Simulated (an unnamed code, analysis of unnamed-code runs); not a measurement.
# Vibrations at Ca_Ga in GaP (F-43m)

Aim: the vibrational modes that Ca_Ga brings to GaP (F-43m) at charge −1. Model: a cell of 64 host atoms with 1 Ga taken out and 1 Ca put in, relaxed beforehand.

Program: the unnamed code. Level of theory: plane-wave PAW DFT, PBE; finite-displacement force constants among the atoms nearest to a defect, the others at rest. Results are calculated unless marked as measured.

## Step 1: Set-up

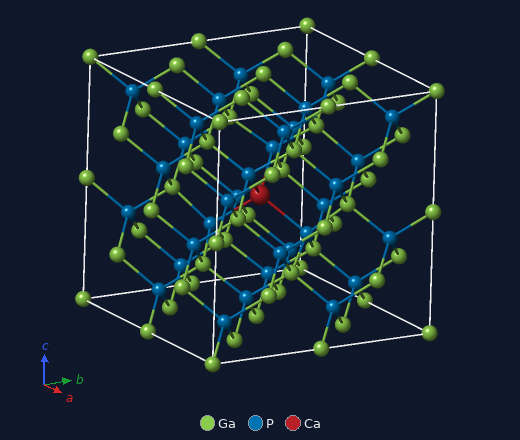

The cell as given, slightly off an axis (gallium green, phosphorus blue, calcium red). Bonds to atoms that aren't drawn are left out. Some periodic images of atoms are drawn too.

The cell holds 64 atoms: 31 Ga, 32 P and 1 Ca. Its edges and angles: a = 11.012 Å, b = 11.012 Å, c = 11.012 Å, α = 90.0°, β = 90.0°, γ = 90.0°. It derives from GaP (space group F-43m). Nearest the centre at fractional (0.500, 0.500, 0.500): Ca57 at 0.01 Å, P8 at 2.65 Å, P46 at 2.66 Å, P53 at 2.66 Å, P31 at 2.66 Å, Ga34 at 3.93 Å, Ga51 at 3.94 Å, Ga12 at 3.94 Å. The cell carries charge −1.

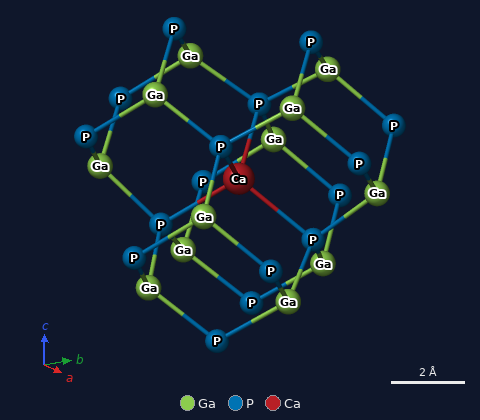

The atoms within 5 Å of the centre.

The cell's shortest repeat is 11.0 Å.

## Step 2: Vibrational modes, charge −1

Displacing only the atoms next to the defect is far cheaper than the whole cell and serves for modes that stay there; each atom costs up to six self-consistent solves.

The 5 atoms nearest to the defect's starting centre are displaced in turn, the others stay at rest.

File phon.qm1/input.yaml:

```yaml
crystal:
  lattice:
    - [11.01196805, 0.0, 0.0]
    - [0.0, 0.0, -11.01196805]
    - [0.0, 11.01196805, 0.0]
  atoms:
    - { symbol: Ga, position: [-0.00011550533, 0.00036129214, 0.00035658952] }
    - { symbol: Ga, position: [-0.00026905472, 0.25055230631, 0.25053144289] }
    - { symbol: Ga, position: [0.25009438593, 0.00017357333, 0.2505738141] }
    - { symbol: Ga, position: [0.25012858296, 0.25054017076, 0.00017219407] }
    - { symbol: P, position: [0.12245167798, 0.12292596762, 0.37517373998] }
    - { symbol: P, position: [0.12245587363, 0.37517604802, 0.12286232554] }
    - { symbol: P, position: [0.37474158998, 0.12290874692, 0.12294696614] }
    - { symbol: P, position: [0.36094329314, 0.36142487651, 0.36138055868] }
    - { symbol: Ga, position: [-1.452753e-05, 0.00045060051, 0.50041603516] }
    - { symbol: Ga, position: [9.863896e-05, 0.25060744766, 0.75016106951] }
    - { symbol: Ga, position: [0.25014459013, 0.00052729238, 0.75012840402] }
    - { symbol: Ga, position: [0.24693468029, 0.24739554505, 0.49807535326] }
    - { symbol: P, position: [0.12498462668, 0.12542334671, 0.87526849358] }
    - { symbol: P, position: [0.12542944625, 0.37541899966, 0.62526771568] }
    - { symbol: P, position: [0.37496028709, 0.12587777103, 0.62524388748] }
    - { symbol: P, position: [0.37498243427, 0.37541501718, 0.87482534569] }
    - { symbol: Ga, position: [-2.952525e-05, 0.50041165634, 0.00042469011] }
    - { symbol: Ga, position: [0.00010095348, 0.75015510678, 0.25058999044] }
    - { symbol: Ga, position: [0.24690454071, 0.49807712546, 0.24733187298] }
    - { symbol: Ga, position: [0.25013109457, 0.75017829929, 0.00051715191] }
    - { symbol: P, position: [0.12544095768, 0.6252571932, 0.37539515556] }
    - { symbol: P, position: [0.12497150672, 0.87527772758, 0.1254216899] }
    - { symbol: P, position: [0.37494653562, 0.62526855059, 0.12583422114] }
    - { symbol: P, position: [0.37499087359, 0.87482097233, 0.37539222072] }
    - { symbol: Ga, position: [-8.697743e-05, 0.50032725501, 0.5003213088] }
    - { symbol: Ga, position: [-0.00023633898, 0.75014718525, 0.75011078235] }
    - { symbol: Ga, position: [0.24681840249, 0.50256259574, 0.75343403081] }
    - { symbol: Ga, position: [0.24686013638, 0.75339011633, 0.50254069023] }
    - { symbol: P, position: [0.12241789427, 0.62553843607, 0.87786521964] }
    - { symbol: P, position: [0.12244740157, 0.87785312543, 0.62548966774] }
    - { symbol: P, position: [0.36053813707, 0.63974012768, 0.63978308816] }
    - { symbol: P, position: [0.37478951843, 0.87797731893, 0.87795187725] }
    - { symbol: Ga, position: [0.49996799546, 0.00047298457, 0.00043047647] }
    - { symbol: Ga, position: [0.49761451453, 0.24740961272, 0.24739907001] }
    - { symbol: Ga, position: [0.74971611615, 0.00054724075, 0.2505558845] }
    - { symbol: Ga, position: [0.74972305435, 0.25061156768, 0.00048510482] }
    - { symbol: P, position: [0.62482446895, 0.12588401636, 0.37539250556] }
    - { symbol: P, position: [0.62481095219, 0.37539700048, 0.12585665075] }
    - { symbol: P, position: [0.87480794765, 0.12544660707, 0.1253952747] }
    - { symbol: P, position: [0.87437709072, 0.37539630123, 0.37540185846] }
    - { symbol: Ga, position: [0.49991152555, 0.00036543828, 0.5003398304] }
    - { symbol: Ga, position: [0.50211194761, 0.24729072563, 0.75335700423] }
    - { symbol: Ga, position: [0.74966790461, 0.0001749853, 0.7501404865] }
    - { symbol: Ga, position: [0.75295343776, 0.24728273792, 0.5025649361] }
    - { symbol: P, position: [0.62506646116, 0.1229058192, 0.87784095846] }
    - { symbol: P, position: [0.63921138203, 0.36107292208, 0.63963907261] }
    - { symbol: P, position: [0.87740829429, 0.12287681345, 0.62553913917] }
    - { symbol: P, position: [0.87748312672, 0.37527303804, 0.87790265493] }
    - { symbol: Ga, position: [0.499905135, 0.50036536991, 0.00033951542] }
    - { symbol: Ga, position: [0.50209662597, 0.75341047127, 0.24722685717] }
    - { symbol: Ga, position: [0.75293061573, 0.50253297443, 0.24730086893] }
    - { symbol: Ga, position: [0.74971366684, 0.75015633087, 0.00017139832] }
    - { symbol: P, position: [0.63925957728, 0.63975466053, 0.36097176108] }
    - { symbol: P, position: [0.62508088765, 0.87787907639, 0.12284745356] }
    - { symbol: P, position: [0.87740568721, 0.62551590407, 0.12290129618] }
    - { symbol: P, position: [0.87750320038, 0.87797563783, 0.37520266029] }
    - { symbol: Ca, position: [0.5001647399, 0.5007702653, 0.50063295638] }
    - { symbol: Ga, position: [0.49767032319, 0.75349794672, 0.75348374533] }
    - { symbol: Ga, position: [0.75301001637, 0.49814469246, 0.75341132493] }
    - { symbol: Ga, position: [0.75304692137, 0.75347720991, 0.4980640142] }
    - { symbol: P, position: [0.62484470783, 0.62529893729, 0.87483293619] }
    - { symbol: P, position: [0.62482988459, 0.87482636582, 0.6252539433] }
    - { symbol: P, position: [0.87439819611, 0.62528347436, 0.62524345941] }
    - { symbol: P, position: [0.87483401805, 0.87526847616, 0.87525304473] }
  host:
    repeats: [2, 2, 2]
    atoms:
      - { symbol: Ga, position: [0.0, 0.0, 0.0] }
      - { symbol: Ga, position: [0.0, 0.5, 0.5] }
      # ... 6 more atoms of the perfect host
total_charge: -1
basis:
  ecutwfc: 420
  xc_grid: 2
hamiltonian:
  xc: pbe
kpoints:
  mp_grid: { grid: [1, 1, 1] }
scf:
  occupations: { method: fermi_dirac, width: 0.01 }
  max_iter: 60
output: {}
checkpoint:
  read: "../qm1.relax_smeared.run"
  write: "../phon.qm1.run"
  compress: false
  write_wavefunctions: false
  write_every: 100000
phonons:
  supercell: [1, 1, 1]
  displaced_sites: [7, 30, 45, 52, 56]
```

Launch:

```console
> dft run input.yaml --threads 4 --pin off --max-ram 14131MiB --backend cpu --events-out ev --progress --plain --runs-dir out
```

Numbers of over 12 decimals in the logs are rounded to 6 here.

What it wrote:

```text
[... repeated set-up lines and file paths are left out, and long positions are rounded to six places ...]
Engine: dft, aarch64-unknown-linux-gnu
Pseudopotentials: kind: paw
Pseudopotential: Ga, paw, valence charge 13, recommended cutoff 420 eV (normal), Ga.paw
Pseudopotential: P, paw, valence charge 5, recommended cutoff 420 eV (normal), P.paw
Pseudopotential: Ca, paw, valence charge 10, recommended cutoff 420 eV (normal), Ca.paw
Functional definition: PBE
  parameter kappa = 0.804
  parameter beta = 0.066725
  exchange = pbe_x(kappa = kappa, mu = beta*pi^2/3)
  correlation = pbe_c(beta = beta)
Crystal: 64 atoms, lattice volume = 1335.349 Å³
Basis set: ecut = 420 eV, 26001 PW (Γ), exchange–correlation on 150×150×150 points (8 copies of the dense FFT grid, shifted against one another)
Bands: 351, of which v1, the nominal top of the filled ones, is band 287 counted from 1 (286 counted from 0)
Symmetry: 1 space group operations
k-points: 1
Non-local potential: Ga, projectors of the file, l = 0: 2, l = 1: 2, l = 2: 3, l = 3: 1
Non-local potential: P, projectors of the file, l = 0: 2, l = 1: 2, l = 2: 2
Non-local potential: Ca, projectors of the file, l = 0: 3, l = 1: 2, l = 2: 2
PAW form: soft (Blöchl's): semilocal exchange-correlation on the pseudo side does not see the compensation charge
PAW one-centre angular grid: Ga, 590 points (default); XC on 64 Gauss nodes
PAW one-centre angular grid: P, 110 points (default); XC on 64 Gauss nodes
PAW one-centre angular grid: Ca, 110 points (default); XC on 64 Gauss nodes
Initial density: read from a saved state, or passed on in memory by an earlier SCF of this step, an earlier step, the calling program or the single point that the run made first
Initial wavefunctions: those read from a saved state, or passed on in memory by an earlier step or the calling program
Functional: x = pbe(κ = 0.804, μ = 0.219515), c = pbe(β = 0.066725)
iter 1 solved again at ethr=1.01e-11 eV; its pass at ethr=3.10e-3 eV (dr2=5.79e-8 eV) is discarded
SCF iter   1: F=—  HF=-143287.433795 eV  |F-HF|=—  |Δ(HF+E_count)|=         —  Δρ=1.84e-6  dr2=5.78e-8  ethr=1.01e-11  ⟨swp⟩=2.0  Hψ=977  notcnv=0
preconditioner: auto → Resta (q_TF=auto, 2.370 Å⁻¹)  ε∞=4.1  [insulator: Δε(μ)=1.461 eV  Ē_g=13.885 eV  σ=0.010 eV  W_gap=1.00  n_scr=304 (ndim 8)  ℏωp=24.3 eV  f_vac=0.014  D(μ)=0.00/eV (n_scr^D=0)  ε∞_Penn≈4.1]
SCF iter   2: F=—  HF=-143287.433795 eV  |F-HF|=—  |Δ(HF+E_count)|=   3.64e-8  Δρ=1.24e-6  dr2=2.77e-8  ethr=1.01e-11  ⟨swp⟩=2.0  Hψ=388  notcnv=0
SCF iter   3: F=—  HF=-143287.433795 eV  |F-HF|=—  |Δ(HF+E_count)|=   3.57e-8  Δρ=2.93e-7  dr2=9.97e-10  ethr=4.82e-12  ⟨swp⟩=2.0  Hψ=637  notcnv=0
SCF iter   4: F=—  HF=-143287.433795 eV  |F-HF|=—  |Δ(HF+E_count)|=  2.91e-10  Δρ=1.23e-7  dr2=1.68e-10  ethr=1.00e-12  ⟨swp⟩=2.0  Hψ=634  notcnv=0
SCF iter   5: F=-143287.433795 eV  HF=-143287.433795 eV  |F-HF|=0.00e0  |Δ(HF+E_count)|=  1.16e-10  Δρ=4.06e-8  dr2=2.11e-11  ethr=1.00e-12  ⟨swp⟩=5.0  Hψ=1243  notcnv=0
SCF 1 converged in 5 iterations: F = -143287.433795 eV  dr2 = 2.11e-11
[...]
SCF 2 converged in 9 iterations: F = -143287.433767 eV  dr2 = 1.07e-12
[...]
SCF 3 converged in 6 iterations: F = -143287.433753 eV  dr2 = 3.13e-12
[...]
SCF 4 converged in 9 iterations: F = -143287.433750 eV  dr2 = 1.02e-12
[...]
SCF 5 converged in 6 iterations: F = -143287.433770 eV  dr2 = 2.95e-12
[...]
SCF 6 converged in 9 iterations: F = -143287.433764 eV  dr2 = 1.09e-12
[...]
SCF 7 converged in 6 iterations: F = -143287.433756 eV  dr2 = 3.07e-12
[...]
SCF 8 converged in 9 iterations: F = -143287.433754 eV  dr2 = 1.07e-12
[...]
SCF 9 converged in 6 iterations: F = -143287.433767 eV  dr2 = 2.67e-12
[...]
SCF 10 converged in 9 iterations: F = -143287.433762 eV  dr2 = 1.07e-12
[...]
SCF 11 converged in 6 iterations: F = -143287.433758 eV  dr2 = 2.63e-12
[...]
SCF 12 converged in 9 iterations: F = -143287.433759 eV  dr2 = 1.06e-12
[...]
SCF 13 converged in 6 iterations: F = -143287.433761 eV  dr2 = 2.39e-12
[...]
SCF 14 converged in 9 iterations: F = -143287.433767 eV  dr2 = 1.89e-12
[...]
SCF 27 converged in 6 iterations: F = -143287.433763 eV  dr2 = 2.62e-12
[...]
SCF 28 converged in 9 iterations: F = -143287.433767 eV  dr2 = 1.07e-12
[...]
SCF 29 converged in 6 iterations: F = -143287.433753 eV  dr2 = 2.80e-12
[...]
SCF 30 converged in 9 iterations: F = -143287.433769 eV  dr2 = 1.10e-12
[...]
SCF 31 converged in 6 iterations: F = -143287.433752 eV  dr2 = 2.81e-12
SCF converged after 5 iterations
Free energy (F): -143287.433795 eV
Harris-Foulkes:  -143287.433795 eV  (|F-HF|=0.00e0)
Internal energy: -143287.433795 eV  (E = F + TS)
E sigma→0 (E₀):  -143287.433795 eV
Fermi energy:    7.581673 eV
--- Per-component energies (eV) ---
  E_band       = -2070.432072
  E_kinetic    = 6136.410202
  E_local      = -69959.329266  (includes V_loc(G=0)·N_el)
  E_nonlocal   = 14334.423046
  E_hartree    = 32216.897491
  E_xc         = -4254.858334
  E_vxc        = -3924.567108  (∫ρ·V_xc dr)
  E_paw        = -80754.855655  (= ΣΔE_a)
  E_vpaw       = -13091.161629  (= ΣTr[D̂ρ^β])
  E_aug_tail   = -0.002776  (compensation charges beyond the density's cutoff)
  E_ewald      = -41006.118504
  E_smearing   = -0.000000  (= −TS)
  E_closure    = 0.000000  (closes the sum)
  E_deformation_potential = -13.162172  (in the stress; not in F)
  Σ components = -143287.433795   (vs F -143287.433795, Δ=0.00e0)
--- Forces (eV/Å), atoms counted from 1 ---
  atom   1  Ga     0.00111573    -0.00183189     0.00066728
  atom   2  Ga     0.00123606    -0.00269206     0.00127168
  [... 5 atoms left out ...]
  atom   8  P     -0.00261489     0.00072262    -0.00045160
  [... 3 atoms left out ...]
  atom  12  Ga    -0.00172956    -0.00246130     0.00140526
  [... 6 atoms left out ...]
  atom  19  Ga    -0.00018880    -0.00098839     0.00149794
  [... 11 atoms left out ...]
  atom  31  P      0.00262384    -0.00384561     0.00148099
  [... 2 atoms left out ...]
  atom  34  Ga     0.00090042    -0.00313644     0.00332490
  [... 9 atoms left out ...]
  atom  44  Ga     0.00178590     0.00235334     0.00190493
  [... 1 atom left out ...]
  atom  46  P     -0.00066993    -0.00151006    -0.00187648
  [... 4 atoms left out ...]
  atom  51  Ga     0.00255842    -0.00389722    -0.00373913
  [... 1 atom left out ...]
  atom  53  P     -0.00128252     0.00281282     0.00338722
  [... 3 atoms left out ...]
  atom  57  Ca    -0.00135809    -0.00101135     0.00153867
  [... 7 atoms left out ...]
  max |Σ_I F_I| component: 1.32e-6 eV/Å
--- Band table (eV) ---
  k-point 0: bands = ["-32.4709", "-13.6039", "-13.6030", "-13.6028", [... 343 left out ...] "12.2459", "12.2462", "12.2474", "12.2741"]
--- Phonons: 30 displaced members + reference (amplitude 0.0025 Å, Σ member SCF iterations 225) ---
  symmetry images taken by strict's conditions (phonons.symmetry_images: auto; settled by no image being taken that strict refuses)
  force constants formed among 5 of 64 sites (P 7, P 30, P 45, P 52, Ca 56); the other 59 at rest. The modes move the named sites alone.
  the frequencies, the zero-point energy and the sums are of the block with the acoustic sum rule laid on its rows. Row sums over every site: 2.1e-4 eV/Å² at the most
  transpose residual: 6.7e-5 eV/Å²
  largest component of a force at the reference: 3.8e-3 eV/Å on a named site, 4.2e-3 eV/Å on a site at rest
  frequencies among the named sites at Γ of the cell (cm⁻¹): 109.94 110.03 110.50 285.17 327.40 327.50 327.65 336.05 336.11 336.15 338.94 339.02 343.11 343.14 343.15
  unstable modes among the named sites: 0
  frequencies as built, with no sum rule (cm⁻¹): 109.94 110.04 110.50 285.17 327.39 327.49 327.65 336.05 336.11 336.15 338.94 339.02 343.11 343.14 343.15
  zero-point energy: 0.267425 eV/cell   skipped modes (ω ≤ 0): 0
  not written: the harmonic force-constant file, the file of eigenvectors (these modes' are written with the force constants), the density of states and the dispersion, which are of every site
```

Wall time 6.9 min (4 threads of Arm Neoverse V1, shared host); peak memory 1.7 GiB.

The column dr2 measures how far the density is from self-consistency, as an energy; F and HF (Harris–Foulkes) agree once it is small.

Frequencies (cm⁻¹): 110, 110, 110, 285, 327, 328, 328, 336, 336, 336, 339, 339, 343, 343, 343.

The highest modes, neighbours within 0.3 cm⁻¹ together, with the atoms that hold the largest share of the mass-weighted motion:

```
mode (cm⁻¹)  modes     mostly on  share
        343      3  Ca57 and 4 P   1.00
        339      2     4 P atoms   1.00
        336      3     4 P atoms   0.97
        328      3     4 P atoms   1.00
        285      1     4 P atoms   1.00
```

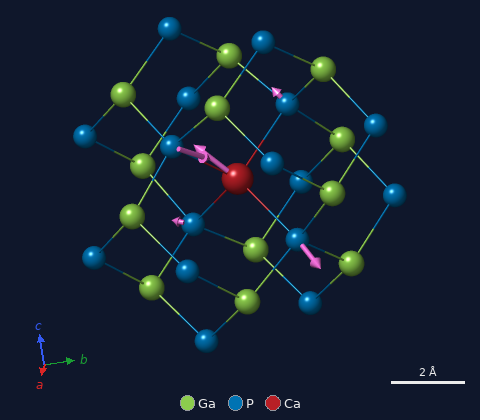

Displacements in the mode at 343 cm⁻¹; arrows are exaggerated.

## Step 3: Outcome

- atoms displaced: 5
- highest modes: 343 (3 modes), 339 (2 modes), 336 (3 modes), 328 (3 modes) cm⁻¹
- highest mode lies on: Ca57 and 4 P, share 1.00

In words: The highest mode among the displaced atoms lies at 343 cm⁻¹, with a share of 1.00 on Ca57 and 4 P. No mode lies more than 3 % above the host's highest zone-centre mode (379 cm⁻¹, from a linear-response run of the host's unit cell, which may be at another functional or a lower cutoff, so it is good to some per cent); those near or below it would mix with host modes that the held atoms shut out, so they aren't local modes for certain. In the relaxed cell the nearest neighbours of Ca57 are P53 at 2.66 Å, P31 at 2.66 Å and P46 at 2.66 Å. Limits: harmonic modes at zero temperature, the far atoms held, one cell of 64 atoms sampled at the zone centre, and PBE's own bond lengths, which move frequencies by a few per cent.

[Logs are printed without paths, hosts, clocks, repeated set-up lines and the standing remarks that a program may print on its own settings, such as how far it seeks lower states.]

[Hosts, paths, dates, database ids (printed as entryN), source tags and the programs' standing remarks are cut or masked in the printed files.]

[For some hosts the program warned that the k-mesh of the response run may be too coarse for force constants and the static dielectric constant; such warnings are not shown here.]
